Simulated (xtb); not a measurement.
CH5FGaN: geometry relaxation (part 1 of 2)

- system: CH5FGaN
- method: GFN-FF (xtb 6.7.1)

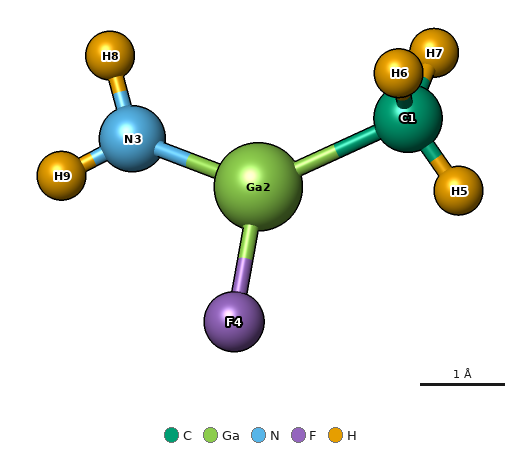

The structure as given in the input (ball-and-stick view, seen at a tilt; atoms are numbered from 1 in the order of the input). Sticks mark near contacts.

### The input (mol.coord)
```
$coord
     -0.715601488873      2.942171295214     -0.861034811424  c
      0.394725992912     -0.696704227627     -0.633077149011  ga
      0.030065542643     -3.232093077254      1.777400803778  n
      2.074031113561     -1.915218530047     -3.192106472457  f
     -0.964969748279      3.115856023328     -2.836535604847  h
      0.829022850873      4.105543389317     -0.020692501065  h
     -2.393772773847      3.388127763364      0.304075830714  h
     -0.290091857391     -2.943777562420      3.702559293241  h
      0.961530446732     -4.784597574940      1.753571357346  h
$end
```

Hardware: 1 thread of Intel Xeon @ 2.50GHz (Skylake/Cascade Lake), 189 GiB of memory available, shared host.

Command:
```bash
xtb mol.coord --chrg 0 -o normal --gff -P 1 > out.txt 2> xtb.err
```

### Log
```
* xtb version 6.7.1
   ID    Z sym.   atoms
    1    6 c      1
    2   31 ga     2
    3    7 n      3
    4    9 f      4
    5    1 h      5-9

           -------------------------------------------------
          |                Calculation Setup                |
           -------------------------------------------------

          program call               : xtb mol.coord --chrg 0 -o normal --gff -P 1
          coordinate file            : mol.coord
          omp threads                :                     1

          ==================== Thresholds ====================
          CN  :   150.00000
          rep :   500.00000
          disp:  2500.00000
          HB1 :   250.00000
          HB2 :   450.00000

          Pauling EN used:
          Z : 1  EN :  2.20
          Z : 6  EN :  2.55
          Z : 7  EN :  3.04
          Z : 9  EN :  3.98
          Z :31  EN :  1.81
          electric field strengths (au): 0.000

           -------------------------------------------------
          |           Force Field Initialization            |
           -------------------------------------------------

          distances ...
          ----------------------------------------
          generating topology and atomic info file ...
          pair mat ...
          computing topology distances matrix with Floyd-Warshall algo ...
          making topology EEQ charges ...
          #fragments for EEQ constrain: 1
          ----------------------------------------
          generating topology and atomic info file ...
          pair mat ...
          computing topology distances matrix with Floyd-Warshall algo ...
          making topology EEQ charges ...
          #fragments for EEQ constrain: 1
          rings ...
          # BATM   32
          # H in HB   5

  atom   neighbors  erfCN metchar sp-hybrid imet pi  qest     coordinates
    1  c       4    3.47   0.00         3    0    0  -0.059   -0.715601    2.942171   -0.861035
    2  ga      3    2.77   0.04         2    1    0   0.122    0.394726   -0.696704   -0.633077
    3  n       3    2.78   0.00         2    0    0  -0.270    0.030066   -3.232093    1.777401
    4  f       1    0.98   0.00         0    0    0  -0.272    2.074031   -1.915219   -3.192106
    5  h       1    0.98   0.00         0    0    0   0.063   -0.964970    3.115856   -2.836536
    6  h       1    0.97   0.01         0    0    0   0.063    0.829023    4.105543   -0.020693
    7  h       1    0.97   0.01         0    0    0   0.063   -2.393773    3.388128    0.304076
    8  h       1    0.97   0.00         0    0    0   0.144   -0.290092   -2.943778    3.702559
    9  h       1    0.98   0.00         0    0    0   0.144    0.961530   -4.784598    1.753571

          #atoms :   9
          #bonds :   8
          #angl  :   12
          #tors  :   11
          #nmol  :   1
          #optfrag :   1
           -------------------------------------------------
          |                   G F N - F F                   |
          |          A general generic force-field          |
          |                  Version 1.0.3                  |
           -------------------------------------------------
          Number of HB bonds (bound hydrogen)     18
          Number of HB bonds (unbound hydrogen)   12
          Number of XB bonds                      0

 E+G (total)                   0 d,  0 h,  0 min,  0.000 sec
 distance/D3 list               ...        0 min,  0.000 sec (  0.926%)
 non bonded repulsion           ...        0 min,  0.000 sec ( 13.609%)
 dCN                            ...        0 min,  0.000 sec (  3.797%)
 EEQ energy and q               ...        0 min,  0.000 sec ( 13.377%)
 D3                             ...        0 min,  0.000 sec ( 11.344%)
 EEQ gradient                   ...        0 min,  0.000 sec (  4.772%)
 bonds                          ...        0 min,  0.000 sec (  8.033%)
 bend and torsion               ...        0 min,  0.000 sec ( 14.067%)
 bonded ATM                     ...        0 min,  0.000 sec (  5.566%)
 HB/XB (incl list setup)        ...        0 min,  0.000 sec ( 16.316%)

         :::::::::::::::::::::::::::::::::::::::::::::::::::::
         ::                     SUMMARY                     ::
         :::::::::::::::::::::::::::::::::::::::::::::::::::::
         :: total energy              -1.183285077943 Eh    ::
         :: gradient norm              0.112787638693 Eh/a0 ::
         ::.................................................::
         :: bond energy               -1.197794155888 Eh    ::
         :: angle energy               0.008418173247 Eh    ::
         :: torsion energy             0.001862065117 Eh    ::
         :: repulsion energy           0.050395098500 Eh    ::
         :: electrostat energy        -0.043298463544 Eh    ::
         :: dispersion energy         -0.002807718666 Eh    ::
         :: HB energy                 -0.000000000503 Eh    ::
         :: XB energy                  0.000000000000 Eh    ::
         :: bonded atm energy         -0.000060076205 Eh    ::
         :: external energy            0.000000000000 Eh    ::
         :: add. restraining           0.000000000000 Eh    ::
         :: total charge               0.000000000000 e     ::
         :::::::::::::::::::::::::::::::::::::::::::::::::::::

      -----------------------------------------------------------
     |                   =====================                   |
     |                        A N C O P T                        |
     |                   =====================                   |
     |               Approximate Normal Coordinate               |
     |                Rational Function Optimizer                |
      -----------------------------------------------------------
      -----------------------------------------------------------
     |                   =====================                   |
     |                        A N C O P T                        |
     |                   =====================                   |
     |               Approximate Normal Coordinate               |
     |                Rational Function Optimizer                |
      -----------------------------------------------------------

          ...................................................
          :                      SETUP                      :
          :.................................................:
          :   optimization level            normal          :
          :   max. optcycles                   200          :
          :   ANC micro-cycles                  20          :
          :   degrees of freedom                21          :
          :.................................................:
          :   RF solver                   davidson          :
          :   write xtbopt.log                true          :
          :   linear?                        false          :
          :   energy convergence         0.5000000E-05 Eh   :
          :   grad. convergence          0.1000000E-02 Eh/α :
          :   maxmium RF displ.          1.0000000          :
          :   Hlow (freq-cutoff)         0.1000000E-01      :
          :   Hmax (freq-cutoff)         5.0000000          :
          :   S6 in model hess.         20.0000000          :
          ...................................................

generating ANC from exact Hessian ...
Using GFN-FF Lindh-Hessian
 Shifting diagonal of input Hessian by    9.8197888410885559E-003
 Lowest  eigenvalues of input Hessian
    0.000000    0.000000    0.000000    0.000000    0.000000    0.000000
    0.010000    0.011075    0.011641    0.022697    0.050706    0.063658
    0.065434    0.084206    0.117004    0.213933    0.246297    0.288990
 Highest eigenvalues
    0.861384    1.182835    1.261603    1.447711    1.571196    1.829354

........................................................................
.............................. CYCLE    1 ..............................
........................................................................
     iter. time                 ...        0 min,  0.000 sec
 * total energy  :    -1.1832851 Eh     change        0.0000000E+00 Eh
   gradient norm :     0.1127876 Eh/α   predicted     0.0000000E+00 (   0.00%)
   displ. norm   :     0.1548760 α      lambda       -0.1191988E-01
   maximum displ.:     0.0550383 α      in ANC's #10, #20, #13, ...

........................................................................
.............................. CYCLE    2 ..............................
........................................................................
     iter. time                 ...        0 min,  0.000 sec
 * total energy  :    -1.1919485 Eh     change       -0.8663384E-02 Eh
   gradient norm :     0.0553218 Eh/α   predicted    -0.6102895E-02 ( -29.56%)
   displ. norm   :     0.2113782 α      lambda       -0.6842173E-02
   maximum displ.:     0.0933606 α      in ANC's #4, #13, #7, ...

........................................................................
.............................. CYCLE    3 ..............................
........................................................................
     iter. time                 ...        0 min,  0.000 sec
 * total energy  :    -1.1960930 Eh     change       -0.4144537E-02 Eh
   gradient norm :     0.0354987 Eh/α   predicted    -0.3573944E-02 ( -13.77%)
   displ. norm   :     0.1790738 α      lambda       -0.1891481E-02
   maximum displ.:     0.1179808 α      in ANC's #2, #4, #13, ...

........................................................................
.............................. CYCLE    4 ..............................
........................................................................
     iter. time                 ...        0 min,  0.000 sec
 * total energy  :    -1.1975094 Eh     change       -0.1416391E-02 Eh
   gradient norm :     0.0257622 Eh/α   predicted    -0.9760693E-03 ( -31.09%)
   displ. norm   :     0.1865239 α      lambda       -0.1405724E-02
   maximum displ.:     0.1085841 α      in ANC's #4, #2, #3, ...

........................................................................
.............................. CYCLE    5 ..............................
........................................................................
     iter. time                 ...        0 min,  0.000 sec
 * total energy  :    -1.1983413 Eh     change       -0.8319502E-03 Eh
   gradient norm :     0.0133984 Eh/α   predicted    -0.7273132E-03 ( -12.58%)
   displ. norm   :     0.0704572 α      lambda       -0.2953145E-03
   maximum displ.:     0.0540178 α      in ANC's #4, #2, #5, ...

........................................................................
.............................. CYCLE    6 ..............................
........................................................................
     iter. time                 ...        0 min,  0.000 sec
 * total energy  :    -1.1985438 Eh     change       -0.2024681E-03 Eh
   gradient norm :     0.0056725 Eh/α   predicted    -0.1483904E-03 ( -26.71%)
   displ. norm   :     0.0940606 α      lambda       -0.1807518E-03
   maximum displ.:     0.0808117 α      in ANC's #4, #5, #2, ...

........................................................................
.............................. CYCLE    7 ..............................
........................................................................
     iter. time                 ...        0 min,  0.000 sec
 * total energy  :    -1.1986780 Eh     change       -0.1342336E-03 Eh
   gradient norm :     0.0043316 Eh/α   predicted    -0.9117355E-04 ( -32.08%)
   displ. norm   :     0.1469180 α      lambda       -0.1817212E-03
   maximum displ.:     0.1252497 α      in ANC's #4, #5, #2, ...

........................................................................
.............................. CYCLE    8 ..............................
........................................................................
     iter. time                 ...        0 min,  0.000 sec
 * total energy  :    -1.1988034 Eh     change       -0.1253608E-03 Eh
   gradient norm :     0.0047925 Eh/α   predicted    -0.9282251E-04 ( -25.96%)
   displ. norm   :     0.1206103 α      lambda       -0.9247454E-04
   maximum displ.:     0.1054404 α      in ANC's #4, #5, #6, ...

........................................................................
.............................. CYCLE    9 ..............................
........................................................................
     iter. time                 ...        0 min,  0.000 sec
 * total energy  :    -1.1988656 Eh     change       -0.6216966E-04 Eh
   gradient norm :     0.0038839 Eh/α   predicted    -0.4691020E-04 ( -24.54%)
   displ. norm   :     0.0812608 α      lambda       -0.5134127E-04
   maximum displ.:     0.0701858 α      in ANC's #4, #5, #2, ...
```

Cost: the xtb run behind this (9 atoms in its input) took 0.06 s of wall time on one thread of Intel Xeon at 2.5 GHz (Skylake/Cascade Lake). The machine was shared with other jobs, which can slow a run.
